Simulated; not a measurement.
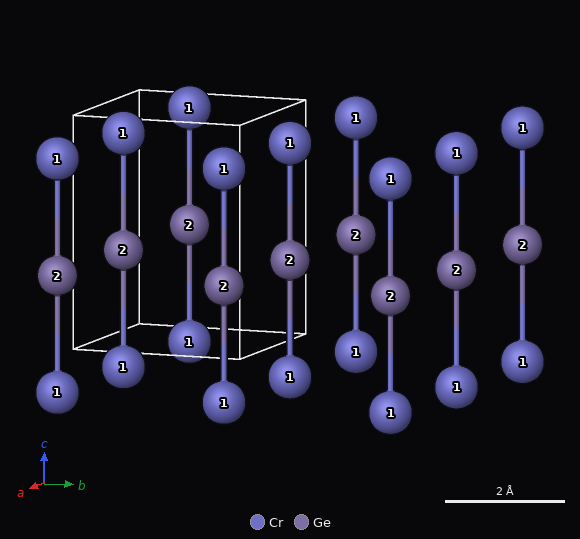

This is the input geometry for a relaxation of crystalline CrGe (a generated structure, set up in P4/mmm) (coarse preliminary run). The picture is a ball-and-stick view of the cell of the calculation, repeated 3 × 3 × 1 with one cell outlined, seen slightly off an axis.

Theory: DFT PBE, scalar-relativistic, plane waves, PAW.

Input
```yaml
crystal:
  lattice:
    - [3.02064711, 0.0, 0.0]
    - [0.0, 3.02064711, 0.0]
    - [0.0, 0.0, 3.99169248]
  atoms:
    - { symbol: Cr, position: [0.5, 0.5, 0.0], spin: 3.0 }
    - { symbol: Ge, position: [0.5, 0.5, 0.5] }
basis:
  ecutwfc: 420
kpoints:
  mp_grid: { grid: [6, 6, 4] }
hamiltonian:
  xc: pbe
scf:
  occupations: { method: gaussian, width: 0.1 }
  lower_state_search: "off"
output:
  forces: true
  stress: true
  eigenvalues: true
  populations: true
magnetization:
  spin_polarized: true
relax:
  adjacent_minimum: "off"
  f_tol: 0.04
  max_steps: 70
  cell: { stress_tol: 0.4 }
```

Command:
```bash
dft run input.yaml --threads 1 --pin off --max-ram 2560MiB --backend cpu --events-out ev --progress --plain --runs-dir out
```

**Predict the outcome.**

No atom moves by more than 0.005 Å relative to the cell. Cell: a = b 3.021 → 2.828 Å (−6.4 %), c 3.992 → 4.927 Å (+23.4 %). Volume +8.2 %. Near-neighbour distances that change, for instance: Cr1–Ge2 1.996 → 2.463 Å. The space group stays P4/mmm (No. 123). Over 8 accepted moves (10 points after the start) the energy falls by 2.780 eV per cell of the calculation. All forces vanish by symmetry, so only the cell relaxes. Pressure: 40.63 GPa at the start and 0.06 GPa at the end. The SCF was repeated twice at an unchanged geometry on a basis and grid sized afresh for the cell, which shifted the energy by 59.1 meV per cell of the calculation at most. Cost: 21 s on 1 thread of Intel(R) Xeon(R) 6975P-C (Granite Rapids), with other jobs on the host, peak memory 0.37 GiB.

Final geometry:

```xyz
2
Lattice="2.8283 0.0000 0.0000 0.0000 2.8283 0.0000 0.0000 0.0000 4.9267" Properties=species:S:1:pos:R:3 pbc="T T T"
Cr    1.4141    1.4141    0.0000
Ge    1.4141    1.4141    2.4633
```

After the run, drawn alike:

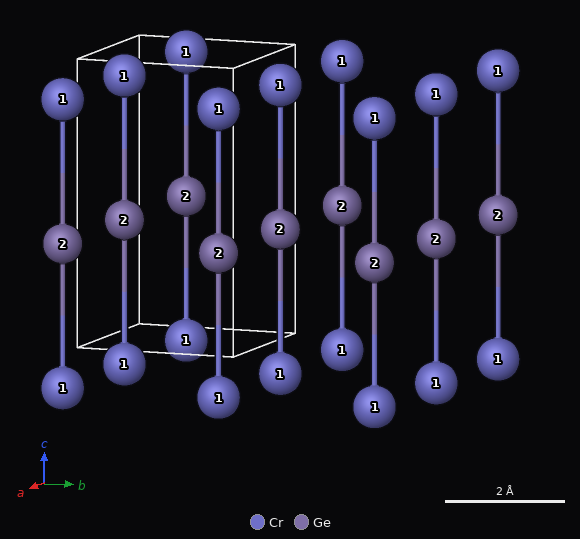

Limits of the set-up: the k-point mesh is coarse for a cell with partly filled bands.
